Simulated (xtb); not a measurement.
# Run report: CH7BFNSi, property calculation (part 1 of 2)

System: CH7BFNSi, SMILES BNC(F)[SiH3].
Method: GFN1-xTB, ALPB solvent hexane (xtb 6.7.1).

The run did not end well. The geometry was optimised with GFN2-xTB.

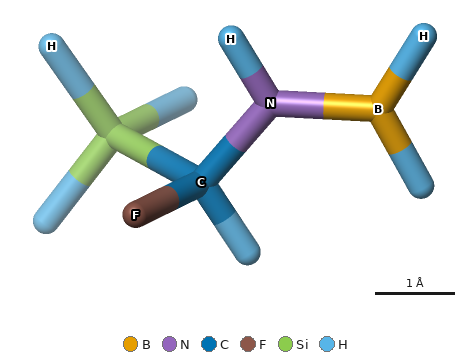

Fig. 1: The structure (stick view, seen at a tilt).

### The input (mol.sdf)
```

     RDKit          3D

 12 11  0  0  0  0  0  0  0  0999 V2000
   -1.2247   -0.7405    1.6005 B   0  0  0  0  0  0  0  0  0  0  0  0
   -0.9023   -0.0757    0.4330 N   0  0  0  0  0  0  0  0  0  0  0  0
    0.0649   -0.4624   -0.5426 C   0  0  1  0  0  0  0  0  0  0  0  0
   -0.5960   -0.7451   -1.7478 F   0  0  0  0  0  0  0  0  0  0  0  0
    1.3656    0.9178   -0.8951 Si  0  0  0  0  0  4  0  0  0  0  0  0
   -0.6535   -1.7279    1.8638 H   0  0  0  0  0  0  0  0  0  0  0  0
   -2.0447   -0.2838    2.2973 H   0  0  0  0  0  0  0  0  0  0  0  0
   -1.3869    0.7702    0.1677 H   0  0  0  0  0  0  0  0  0  0  0  0
    0.5140   -1.4130   -0.2379 H   0  0  0  0  0  0  0  0  0  0  0  0
    2.0189    1.2042    0.3809 H   0  0  0  0  0  0  0  0  0  0  0  0
    2.2951    0.4185   -1.9033 H   0  0  0  0  0  0  0  0  0  0  0  0
    0.6269    2.0828   -1.3826 H   0  0  0  0  0  0  0  0  0  0  0  0
  2  1  1  0
  3  2  1  0
  4  3  1  0
  5  3  1  0
  6  1  1  0
  7  1  1  0
  8  2  1  0
  3  9  1  1
 10  5  1  0
 11  5  1  0
 12  5  1  0
M  END
$$$$
```

### File detailed.inp
```
$chrg 0
$spin 0
$end
```

Run as:
```bash
xtb mol.sdf --input detailed.inp --alpb hexane bar1M --vfukui --molden --gfn 1 > out.txt 2> xtb.err
```

### What the program printed
```
* xtb version 6.7.1
   ID    Z sym.   atoms
    1    5 B      1
    2    7 N      2
    3    6 C      3
    4    9 F      4
    5   14 Si     5
    6    1 H      6-12

           -------------------------------------------------
          |                Calculation Setup                |
           -------------------------------------------------

          program call               : xtb mol.sdf --input detailed.inp --alpb hexane bar1M --vfukui --molden --gfn 1
          coordinate file            : mol.sdf
          omp threads                :                     1

           -------------------------------------------------
          |                 G F N 1 - x T B                 |
           -------------------------------------------------

      * Hamiltonian:
        H0-scaling (s, p, d)           1.850000    2.250000    2.000000
        zeta-weighting                 0.000000
      * Dispersion:
        s8                             2.400000
        a1                             0.630000
        a2                             5.000000
        s9                             0.000000
      * Repulsion:
        kExp                           1.500000
        rExp                           1.000000
      * Coulomb:
        alpha                          2.000000
        third order                    atomic
        anisotropic                    false
      * Halogen bond correction:
        rad-scale                      1.300000
        damping                        0.440000

      * Solvation model:               ALPB
        Solvent                        hexane
        Parameter file                 internal GFN1-xTB/ALPB
        Dielectric constant                1.8800E+00
        Reference state                gsolv [1 bar gas/1 M solution]
        Free energy shift                  7.1907E-03 Eh       4.5123E+00 kcal/mol
        Temperature                        2.9815E+02 K
        Density                            6.6000E-01 kg/L
        Solvent mass                       8.6180E+01 g/mol
        Interaction kernel             P16
        Born radius scaling (c1)           1.4775E+00
        Born radii integrator          GBOBC
        Born offset                        0.0000E+00 a0       0.0000E+00 AA
        H-bond correction              false
        Ion screening                  false
        Surface tension                    1.0000E-05 Eh       1.5569E+01 dyn/cm
        Grid points                               230 per atom

          ...................................................
          :                      SETUP                      :
          :.................................................:
          :  # basis functions                  40          :
          :  # atomic orbitals                  39          :
          :  # shells                           25          :
          :  # electrons                        30          :
          :  # halogen bonds                     0          :
          :  max. iterations                   250          :
          :  Hamiltonian                  GFN1-xTB          :
          :  restarted?                      false          :
          :  GBSA solvation                   true          :
          :  PC potential                    false          :
          :  electronic temp.          300.0000000     K    :
          :  accuracy                    1.0000000          :
          :  -> integral cutoff          0.2500000E+02      :
          :  -> integral neglect         0.1000000E-07      :
          :  -> SCF convergence          0.1000000E-05 Eh   :
          :  -> wf. convergence          0.2000000E-04 e    :
          :  Broyden damping             0.4000000          :
          :  net charge                          0          :
          :  unpaired electrons                  0          :
          ...................................................

 iter      E             dE          RMSdq      gap      omega  full diag
   1    -17.5719705 -0.175720E+02  0.685E+00    5.02       0.0  T
   2    -17.6156071 -0.436367E-01  0.409E+00    5.53       1.0  T
   3    -17.6165747 -0.967555E-03  0.970E-01    5.09       1.0  T
   4    -17.6200631 -0.348842E-02  0.275E-01    5.30       1.0  T
   5    -17.6202707 -0.207588E-03  0.191E-02    5.33       1.5  T
   6    -17.6202738 -0.311808E-05  0.579E-03    5.33       5.0  T
   7    -17.6202739 -0.118558E-06  0.160E-03    5.33      18.0  T
   8    -17.6202739 -0.809466E-08  0.224E-04    5.33     129.0  T
   9    -17.6202739 -0.239883E-09  0.408E-05    5.33     707.5  T
  10    -17.6202739 -0.529354E-11  0.271E-05    5.33    1066.1  T

   *** convergence criteria satisfied after 10 iterations ***

         #    Occupation            Energy/Eh            Energy/eV
      -------------------------------------------------------------
         1        2.0000           -0.8366520             -22.7665
       ...           ...                  ...                  ...
         9        2.0000           -0.5071356             -13.7999
        10        2.0000           -0.4950789             -13.4718
        11        2.0000           -0.4886695             -13.2974
        12        2.0000           -0.4850578             -13.1991
        13        2.0000           -0.4715904             -12.8326
        14        2.0000           -0.4472492             -12.1703
        15        2.0000           -0.4243928             -11.5483 (HOMO)
        16                         -0.2285241              -6.2185 (LUMO)
        17                         -0.2162603              -5.8847
        18                         -0.2014433              -5.4816
        19                         -0.1911860              -5.2024
        20                         -0.1444342              -3.9303
       ...                                ...                  ...
        39                          1.3468884              36.6507
      -------------------------------------------------------------
                  HL-Gap            0.1958687 Eh            5.3299 eV
             Fermi-level           -0.3264585 Eh           -8.8834 eV

 SCC (total)                   0 d,  0 h,  0 min,  0.009 sec
 SCC setup                      ...        0 min,  0.000 sec (  2.587%)
 Dispersion                     ...        0 min,  0.000 sec (  0.321%)
 classical contributions        ...        0 min,  0.000 sec (  0.119%)
 integral evaluation            ...        0 min,  0.002 sec ( 23.727%)
 iterations                     ...        0 min,  0.002 sec ( 25.610%)
 molecular gradient             ...        0 min,  0.004 sec ( 46.472%)
 printout                       ...        0 min,  0.000 sec (  1.091%)

         :::::::::::::::::::::::::::::::::::::::::::::::::::::
         ::                     SUMMARY                     ::
         :::::::::::::::::::::::::::::::::::::::::::::::::::::
         :: total energy             -17.480146839349 Eh    ::
         :: total w/o Gsasa/hb       -17.480271537232 Eh    ::
         :: gradient norm              0.026141373816 Eh/a0 ::
         :: HOMO-LUMO gap              5.329859249804 eV    ::
         ::.................................................::
         :: SCC energy               -17.620273947091 Eh    ::
         :: -> electrostatic           0.037722939866 Eh    ::
         :: -> Gsolv                  -0.002336263794 Eh    ::
         ::    -> Gelec               -0.002460961676 Eh    ::
         ::    -> Gsasa               -0.007066037158 Eh    ::
         ::    -> Ghb                  0.000000000000 Eh    ::
         ::    -> Gshift               0.007190735040 Eh    ::
         :: repulsion energy           0.143891673747 Eh    ::
         :: dispersion energy         -0.003764566005 Eh    ::
         :: halogen bond corr.         0.000000000000 Eh    ::
         :: add. restraining           0.000000000000 Eh    ::
         :: total charge               0.000000000000 e     ::
         :::::::::::::::::::::::::::::::::::::::::::::::::::::

Fukui index Calculation

Run single point for reduced species

 iter      E             dE          RMSdq      gap      omega  full diag
   1    -17.7621990 -0.177622E+02  0.192E+00    0.33       0.0  T
   2    -17.7525660  0.963305E-02  0.191E+00    0.48       1.0  T
   3    -17.7722029 -0.196369E-01  0.112E+00    0.32       1.0  T
   4    -17.7755533 -0.335048E-02  0.114E+00    0.34       1.0  T
   5    -17.7837019 -0.814854E-02  0.319E-01    0.29       1.0  T
   6    -17.7782952  0.540668E-02  0.855E-01    0.36       1.0  T
   7    -17.7834043 -0.510905E-02  0.417E-01    0.32       1.0  T
   8    -17.7848145 -0.141022E-02  0.151E-01    0.31       1.0  T
   9    -17.7849562 -0.141721E-03  0.789E-02    0.31       1.0  T
  10    -17.7850208 -0.645870E-04  0.597E-02    0.32       1.0  T
  11    -17.7851325 -0.111753E-03  0.134E-01    0.34       1.0  T
  12    -17.7849425  0.190046E-03  0.911E-02    0.31       1.0  T
  13    -17.7844759  0.466629E-03  0.255E-01    0.31       1.0  T
  14    -17.7829609  0.151494E-02  0.510E-01    0.31       1.0  T
  15    -17.7812012  0.175969E-02  0.699E-01    0.32       1.0  T
  16    -17.7808567  0.344572E-03  0.730E-01    0.32       1.0  T
  17    -17.7824018 -0.154515E-02  0.578E-01    0.31       1.0  T
  18    -17.7833380 -0.936214E-03  0.463E-01    0.31       1.0  T
  19    -17.7836697 -0.331670E-03  0.413E-01    0.31       1.0  T
  20    -17.7844021 -0.732440E-03  0.275E-01    0.31       1.0  T
  21    -17.7846223 -0.220106E-03  0.216E-01    0.31       1.0  T
  22    -17.7848544 -0.232116E-03  0.133E-01    0.31       1.0  T
  23    -17.7849464 -0.919989E-04  0.917E-02    0.31       1.0  T
  24    -17.7850060 -0.596535E-04  0.851E-02    0.32       1.0  T
  25    -17.7853304 -0.324414E-03  0.248E-01    0.37       1.0  T
  26    -17.7850451  0.285380E-03  0.141E-01    0.34       1.0  T
  27    -17.7858997 -0.854693E-03  0.351E-01    0.40       1.0  T
  28    -17.7852766  0.623159E-03  0.274E-01    0.37       1.0  T
  29    -17.7863276 -0.105100E-02  0.408E-01    0.42       1.0  T
  30    -17.7869147 -0.587107E-03  0.462E-01    0.44       1.0  T
  31    -17.7871133 -0.198559E-03  0.478E-01    0.45       1.0  T
  32    -17.7869516  0.161658E-03  0.465E-01    0.44       1.0  T
  33    -17.7866833  0.268318E-03  0.436E-01    0.43       1.0  T
  34    -17.7862707  0.412610E-03  0.381E-01    0.41       1.0  T
  35    -17.7858424  0.428233E-03  0.301E-01    0.39       1.0  T
  36    -17.7855267  0.315717E-03  0.210E-01    0.37       1.0  T
  37    -17.7853124  0.214282E-03  0.127E-01    0.35       1.0  T
  38    -17.7851631  0.149380E-03  0.651E-02    0.33       1.0  T
  39    -17.7850598  0.103311E-03  0.389E-02    0.32       1.0  T
  40    -17.7849982  0.615011E-04  0.363E-02    0.31       1.0  T
  41    -17.7806903  0.430792E-02  0.754E-01    0.32       1.0  T
  42    -17.7825984 -0.190810E-02  0.583E-01    0.31       1.0  T
  43    -17.7627151  0.198833E-01  0.209E+00    0.52       1.0  T
  44    -99.1215329 -0.813588E+02  0.315E+01    1.04       1.0  T
  45    -23.6936546  0.754279E+02  0.783E+00    0.12       1.0  T
  46   -219.3593691 -0.195666E+03  0.920E+01    0.44       1.0  T
  47   -219.3560627  0.330644E-02  0.921E+01    0.44       1.0  T
  48   -220.0204871 -0.664424E+00  0.867E+01    0.33       1.0  T
  49   -220.5951946 -0.574708E+00  0.505E+01    1.40       1.0  T
  50   -208.2687414  0.123265E+02  0.439E+01    2.96       1.0  T
  51   -210.7647869 -0.249605E+01  0.357E+01    1.57       1.0  T
  52   -202.8097174  0.795507E+01  0.570E+01    1.89       1.0  T
  53   -200.4161277  0.239359E+01  0.123E+02    4.49       1.0  T
  54   -218.9633413 -0.185472E+02  0.108E+02    0.86       1.0  T
  55   -145.0995368  0.738638E+02  0.357E+01    2.07       1.0  T
  56   -219.1229500 -0.740234E+02  0.930E+01    0.55       1.0  T
  57   -199.5655601  0.195574E+02  0.617E+01    2.32       1.0  T
  58   -202.9310797 -0.336552E+01  0.445E+02  162.19       1.0  T
  59   -202.5083421  0.422738E+00  0.600E+02  273.81       1.0  T
  60   -202.7886085 -0.280266E+00  0.829E+02  514.90       1.0  T
  61   -202.9714923 -0.182884E+00  0.103E+03  797.47       1.0  T
  62   -203.0199938 -0.485016E-01  0.110E+03  913.85       1.0  T
  63   -202.9649157  0.550782E-01  0.102E+03  779.97       1.0  T
  64   -202.8098435  0.155072E+00  0.848E+02  528.60       1.0  T
  65   -202.5345169  0.275327E+00  0.667E+02  313.63       1.0  T
  66   -202.1208228  0.413694E+00  0.528E+02  181.30       1.0  T
  67   -201.5999919  0.520831E+00  0.436E+02  104.29       1.0  T
  68   -200.9855136  0.614478E+00  0.372E+02   52.24       1.0  T
  69   -199.9408976  0.104462E+01  0.312E+02   19.37       1.0  T
  70   -198.0981404  0.184276E+01  0.254E+02    2.80       1.0  T
  71   -198.1963744 -0.982340E-01  0.248E+02    2.85       1.0  T
  72   -192.2328609  0.596351E+01  0.882E+01    2.44       1.0  T
  73   -196.0732017 -0.384034E+01  0.120E+02    2.85       1.0  T
```

Cost: the xtb run behind this (12 atoms in its input) lasted 0.28 s of wall time on one thread of Intel Xeon Platinum 8488C (Sapphire Rapids). The host was shared with other jobs, which can slow a run.
